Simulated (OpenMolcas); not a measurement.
Run report: CH5BN2, excited-state calculation (part 1 of 3)

System: CH5BN2, SMILES NC1BN1.
Method: MC-PDFT (ftBLYP)/6-31G (OpenMolcas 26.06).

The geometry comes from this level: PBE0-D4/def2-TZVP.

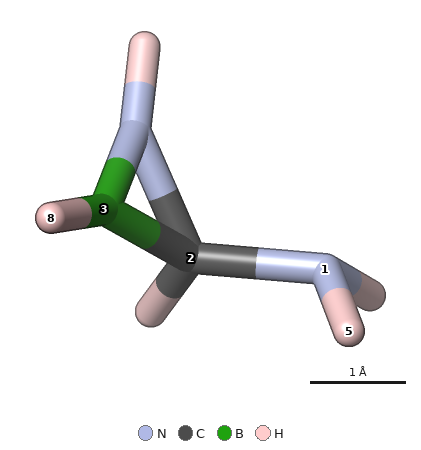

**Figure 1.** The structure as given in the input (stick view, seen at a tilt; atoms are numbered from 1 in the order of the input).

### Input
```
>>> EXPORT MOLCAS_PRINT=2
&GATEWAY
COORD
9
angstrom
N        0.142900       1.194400      -0.640600
C       -0.364200      -0.077200      -0.222300
B        0.591200      -1.194100       0.303200
N       -0.130500      -0.469900       1.171500
H        0.784000       1.117400      -1.417000
H       -0.589900       1.842600      -0.892400
H       -1.366400      -0.317200      -0.582700
H        1.414200      -2.039000       0.194700
H       -0.392800      -0.103200       2.068300
BASIS
6-31G
GROUP
NoSym
RICD
&SEWARD
GRIDINPUT
Grid=UltraFine
End of Grid
&RASSCF
FILEORB
$CurrDir/step2.RasOrb
SPIN
1
NACTEL
8 0 0
INACTIVE
11
RAS2
8
CIROOT
4 4 1
ORBLISTING
Nothing
XMSI
&MCPDFT
KSDFT
FT:BLYP
MSPDFT
```

Machine: 1 thread of Intel Xeon @ 2.50GHz (Skylake/Cascade Lake), 160 GiB of memory available, shared host.

Run as:
```bash
export MOLCAS_MEM=1860
pymolcas step7.input > step7.log
```

### The program's output
```
--- Start Module: gateway ---

                                              &GATEWAY

                       available to each process: 1.9 GB of memory, 1 thread

++    Symmetry information:
      ---------------------

                    Character Table for C1

                             E
                    a        1  x, y, xy, Rz, z, xz, Ry, yz, Rx, I
--

++    Basis set information:
      ----------------------

      Basis set label: N.6-31G.........

      Electronic valence basis set:
      ------------------
      Associated Effective Charge   7.000000 au
      Associated Actual Charge      7.000000 au
      Nuclear Model: Point charge

      Shell  nPrim  nBasis  Cartesian Spherical Contaminant
         s      10       3        X
         p       4       2        X

      Basis set label: C.6-31G.........

      Electronic valence basis set:
      ------------------
      Associated Effective Charge   6.000000 au
      Associated Actual Charge      6.000000 au
      Nuclear Model: Point charge

      Shell  nPrim  nBasis  Cartesian Spherical Contaminant
         s      10       3        X
         p       4       2        X

      Basis set label: B.6-31G.........

      Electronic valence basis set:
      ------------------
      Associated Effective Charge   5.000000 au
      Associated Actual Charge      5.000000 au
      Nuclear Model: Point charge

      Shell  nPrim  nBasis  Cartesian Spherical Contaminant
         s      10       3        X
         p       4       2        X

      Basis set label: N.6-31G.........

      Electronic valence basis set:
      ------------------
      Associated Effective Charge   7.000000 au
      Associated Actual Charge      7.000000 au
      Nuclear Model: Point charge

      Shell  nPrim  nBasis  Cartesian Spherical Contaminant
         s      10       3        X
         p       4       2        X

      Basis set label: H.6-31G.........

      Electronic valence basis set:
      ------------------
      Associated Effective Charge   1.000000 au
      Associated Actual Charge      1.000000 au
      Nuclear Model: Point charge

      Shell  nPrim  nBasis  Cartesian Spherical Contaminant
         s       4       2        X
--

++    Molecular structure info:
      -------------------------

                    ************************************************
                    **** Cartesian Coordinates / bohr, angstrom ****
                    ************************************************

     Center  Label                x              y              z                     x              y              z
        1      N1               0.270042       2.257089      -1.210559              0.142900       1.194400      -0.640600
        2      C2              -0.688238      -0.145887      -0.420086             -0.364200      -0.077200      -0.222300
        3      B3               1.117206      -2.256522       0.572965              0.591200      -1.194100       0.303200
        4      N4              -0.246609      -0.887982       2.213814             -0.130500      -0.469900       1.171500
        5      H5               1.481545       2.111580      -2.677742              0.784000       1.117400      -1.417000
        6      H6              -1.114749       3.482009      -1.686392             -0.589900       1.842600      -0.892400
        7      H7              -2.582122      -0.599421      -1.101143             -1.366400      -0.317200      -0.582700
        8      H8               2.672451      -3.853152       0.367930              1.414200      -2.039000       0.194700
        9      H9              -0.742284      -0.195020       3.908521             -0.392800      -0.103200       2.068300

                    ***************************************
                    *    InterNuclear Distances / bohr    *
                    ***************************************

               1 N1            2 C2            3 B3            4 N4            5 H5            6 H6
    1 N1       0.000000
    2 C2       2.705077        0.000000
    3 B3       4.926594        2.949671        0.000000
    4 N4       4.678112        2.771854        2.534813        0.000000
    5 H5       1.908282        3.860198        5.457119        5.992597        0.000000
    6 H6       1.909056        3.866144        6.558739        5.921326        3.098645        0.000000
    7 H7       4.038126        2.063087        4.385618        4.065320        5.133087        4.376502
    8 H8       6.752646        5.065472        2.238314        4.551970        6.802381        8.506921
    9 H9       5.765641        4.329223        4.339750        1.896819        7.324252        6.705394

               7 H7            8 H8            9 H9
    7 H7       0.000000
    8 H8       6.352595        0.000000
    9 H9       5.352128        6.130100        0.000000

                    *******************************************
                    *    InterNuclear Distances / angstrom    *
                    *******************************************

               1 N1            2 C2            3 B3            4 N4            5 H5            6 H6
    1 N1       0.000000
    2 C2       1.431465        0.000000
    3 B3       2.607041        1.560899        0.000000
    4 N4       2.475550        1.466802        1.341366        0.000000
    5 H5       1.009819        2.042729        2.887783        3.171146        0.000000
    6 H6       1.010229        2.045875        3.470735        3.133431        1.639732        0.000000
    7 H7       2.136884        1.091739        2.320769        2.151275        2.716313        2.315945
    8 H8       3.573347        2.680533        1.184465        2.408799        3.599665        4.501669
    9 H9       3.051046        2.290926        2.296497        1.003753        3.875827        3.548342

               7 H7            8 H8            9 H9
    7 H7       0.000000
    8 H8       3.361649        0.000000
    9 H9       2.832224        3.243909        0.000000

                    **************************************
                    *    Valence Bond Angles / degree    *
                    **************************************
                          Atom centers                 Phi
                      2 C2       1 N1       5 H5       112.45
                      2 C2       1 N1       6 H6       112.70
                      5 H5       1 N1       6 H6       108.53
                      1 N1       2 C2       3 B3       121.14
                      1 N1       2 C2       4 N4       117.33
                      1 N1       2 C2       7 H7       115.09
                      3 B3       2 C2       4 N4        52.48
                      3 B3       2 C2       7 H7       121.05
                      4 N4       2 C2       7 H7       113.65
                      2 C2       3 B3       4 N4        60.15
                      2 C2       3 B3       8 H8       154.81
                      4 N4       3 B3       8 H8       144.91
                      2 C2       4 N4       3 B3        67.37
                      2 C2       4 N4       9 H9       135.20
                      3 B3       4 N4       9 H9       156.38

           ***************************************************************
           *              Valence Dihedral Angles / degree               *
           ***************************************************************
                    Atom centers                       Phi1     Phi2     Theta
           5 H5       1 N1       2 C2       7 H7        112.45   115.09  -100.35
           6 H6       1 N1       2 C2       7 H7        112.70   115.09    22.71
           3 B3       2 C2       1 N1       5 H5        121.14   112.45    61.14
           3 B3       2 C2       1 N1       6 H6        121.14   112.70  -175.80
           4 N4       2 C2       1 N1       5 H5        117.33   112.45   121.89
           4 N4       2 C2       1 N1       6 H6        117.33   112.70  -115.05
           1 N1       2 C2       3 B3       4 N4        121.14    60.15   102.25
           1 N1       2 C2       3 B3       8 H8        121.14   154.81   -72.88
           4 N4       2 C2       3 B3       8 H8         52.48   154.81  -175.14
           7 H7       2 C2       3 B3       8 H8        121.05   154.81    87.51
           1 N1       2 C2       4 N4       3 B3        117.33    67.37  -109.71
           1 N1       2 C2       4 N4       9 H9        117.33   135.20    61.72
           3 B3       2 C2       4 N4       9 H9         52.48   135.20   171.43
           7 H7       2 C2       4 N4       9 H9        113.65   135.20   -76.63
           4 N4       3 B3       2 C2       7 H7         60.15   121.05   -97.36
           2 C2       3 B3       4 N4       9 H9         60.15   156.38  -164.81
           8 H8       3 B3       4 N4       9 H9        144.91   156.38    11.60
           3 B3       4 N4       2 C2       7 H7         67.37   113.65   111.94
           2 C2       4 N4       3 B3       8 H8         67.37   144.91   176.40
--

            Nuclear Potential Energy            109.44834369 au

--- Stop Module: gateway /rc=_RC_ALL_IS_WELL_ ---

--- Start Module: seward ---

                                              &SEWARD

                       available to each process: 1.9 GB of memory, 1 thread

               SEWARD will generate:
                  Multipole Moment integrals up to order  2
                  Kinetic Energy integrals
                  Nuclear Attraction integrals (point charge)
                  One-Electron Hamiltonian integrals
                  Velocity integrals
                  Orbital angular momentum around (  0.0728  -0.1154   0.2519 )
                  Velocity quadrupole around (  0.0728  -0.1154   0.2519 )
                  RI decomposed two-electron repulsion integrals stored Cholesky style
                   - acCD auxiliary basis
                   - CD Threshold:   1.00E-04

                   Integrals are discarded if absolute value <: 1.00E-14
                   Integral cutoff threshold is set to       <: 1.00E-16

            Nuclear Potential Energy            109.44834369 au

      Basis set specifications :
      Symmetry species         a
      Basis functions           46

--- Stop Module: seward /rc=_RC_ALL_IS_WELL_ ---

--- Start Module: rasscf ---

                                              &RASSCF

                       available to each process: 1.9 GB of memory, 1 thread

      Header of the ONEINT file:
      --------------------------

      OrdInt status: non-squared

      Cartesian coordinates in angstrom:
      -----------------------------------------------------
      No.  Label        X            Y            Z
      -----------------------------------------------------
       1   N1         0.14290000   1.19440000  -0.64060000
       2   C2        -0.36420000  -0.07720000  -0.22230000
       3   B3         0.59120000  -1.19410000   0.30320000
       4   N4        -0.13050000  -0.46990000   1.17150000
       5   H5         0.78400000   1.11740000  -1.41700000
       6   H6        -0.58990000   1.84260000  -0.89240000
       7   H7        -1.36640000  -0.31720000  -0.58270000
       8   H8         1.41420000  -2.03900000   0.19470000
       9   H9        -0.39280000  -0.10320000   2.06830000
      -----------------------------------------------------
      Nuclear repulsion energy =  109.44834369

++    Wave function specifications:
      -----------------------------

      Number of closed shell electrons          22
      Number of electrons in active shells       8
      Max number of holes in RAS1 space          0
      Max nr of electrons in RAS3 space          0
      Number of inactive orbitals               11
      Number of active orbitals                  8
      Number of secondary orbitals              27
      Spin quantum number                      0.0
      State symmetry                             1
--

++    Orbital specifications:
      -----------------------

      Symmetry species                           1
                                                 a
      Frozen orbitals                            0
      Inactive orbitals                         11
      Active orbitals                            8
      RAS1 orbitals                              0
      RAS2 orbitals                              8
      RAS3 orbitals                              0
      Secondary orbitals                        27
      Deleted orbitals                           0
      Number of basis functions                 46
--

++    CI expansion specifications:
      ----------------------------

      Number of CSFs                          1764
      Number of spin combinations             2485
      Number of determinants                  4900
      Number of root(s) required                 4
      Root chosen for geometry opt.              4
      CI roots used                              1     2     3     4
      weights                                0.250 0.250 0.250 0.250
      highest root included in the CI            4
      max. size of the explicit Hamiltonian    200
--

++    Optimization specifications:
      ----------------------------

      RASSCF algorithm: LK RI/DF
      Maximum number of macro iterations       200
      Maximum number of SX iterations          100
      Threshold for RASSCF energy            1.000E-08
      Threshold for max MO rotation          1.000E-01
      Threshold for max BLB element          1.000E-04
      Level shift parameter                  5.000E-01
      Make Quasi-Newton update
--

      The MO-coefficients are taken from the file:
      step2.RasOrb
      Title: RASSCF average (pseudo-natural) orbitals

      Total molecular charge    0.00

      ************************************************************************************************************************
      *                                            Wave function control section                                             *
      ************************************************************************************************************************

                                         RASSCF iterations: Energy and convergence statistics
                                         ----------------------------------------------------

          iter iter root      energy       change     param      element    value   shift minimum  type update hh:mm:ss
 Nr of preliminary CI iterations:   5
        1   1    5    0  -174.06761679    0.00E+00  -6.30E-04    9  39 1 -1.59E-04*  0.25   0.00    SX    NO    0:00:00
        2   1    5    0  -174.06761726   -4.70E-07*  2.72E-04   15  33 1 -5.60E-05   0.25   0.00    SX    NO    0:00:00
        3   1    4    0  -174.06761735   -8.25E-08* -1.25E-04    9  39 1 -1.89E-05   0.25   0.00    SX    NO    0:00:00
        4   8    5    0  -174.06762104   -3.69E-06*  2.56E-04   15  33 1 -8.51E-05   0.25   0.00    SX    NO    0:00:00
        5   4    5    0  -174.06762115   -1.08E-07*  6.56E-04    9  39 1  6.86E-05   0.25   2.00    QN   YES    0:00:00
        6   6    5    0  -174.06762121   -5.82E-08*  1.76E-04   15  33 1  1.25E-04*  0.25   0.65    QN   YES    0:00:00
        7   5    5    0  -174.06762125   -4.64E-08* -8.45E-05   10  24 1  5.93E-05   0.25   0.82    QN   YES    0:00:00
        8   1    4    0  -174.06762126   -1.05E-08* -1.27E-04    9  39 1  1.89E-05   0.25   2.50    LS   YES    0:00:00
        9   5    4    0  -174.06762127   -8.96E-09   3.47E-05   10  24 1 -2.20E-05   0.25   0.93    QN   YES    0:00:00
      Convergence after  9 iterations
       10   1    4    0  -174.06762127   -9.32E-10   3.47E-05   10  40 1 -9.26E-06   0.25   0.93    QN   YES    0:00:00

 =======================================================================

           Do_Rotate.txt is found in scratch directory.
           Following properties are for XMS intermediate states.

 =======================================================================

      ************************************************************************************************************************
                                                      Wave function printout:
                       occupation of active orbitals, and spin coupling of open shells (u,d: Spin up or down)
      ************************************************************************************************************************

      Note: transformation to natural orbitals
      has been made, which may change the order of the CSFs.

      printout of CI-coefficients larger than  0.05 for root  1
      energy=    -174.274593
      conf/sym  11111111     Coeff  Weight
             1  22220000  -0.97797 0.95643
           117  02220002   0.05112 0.00261

      printout of CI-coefficients larger than  0.05 for root  2
      energy=    -174.018777
      conf/sym  11111111     Coeff  Weight
             2  222ud000   0.88000 0.77441
             6  22u2d000   0.31556 0.09958
             7  22u20d00  -0.08045 0.00647
            10  2u22d000   0.22164 0.04912
            11  2u220d00  -0.15972 0.02551
            24  2220u00d   0.05460 0.00298

      printout of CI-coefficients larger than  0.05 for root  3
      energy=    -173.996990
      conf/sym  11111111     Coeff  Weight
             2  222ud000  -0.30196 0.09118
             3  222u0d00  -0.11071 0.01226
             4  222u00d0  -0.06249 0.00391
             5  222u000d   0.05762 0.00332
             6  22u2d000   0.88186 0.77768
             7  22u20d00  -0.14577 0.02125
             8  22u200d0  -0.05204 0.00271
            11  2u220d00   0.12462 0.01553
            17  u222000d   0.09665 0.00934
            58  22022000   0.05983 0.00358
            68  2ud22000  -0.10688 0.01142
            88  20222000   0.05308 0.00282
```

The OpenMolcas run behind this (9 atoms in its input) needed 20 s of wall time on one thread of Intel Xeon Platinum 8259CL (Skylake/Cascade Lake). The machine was shared with other jobs.
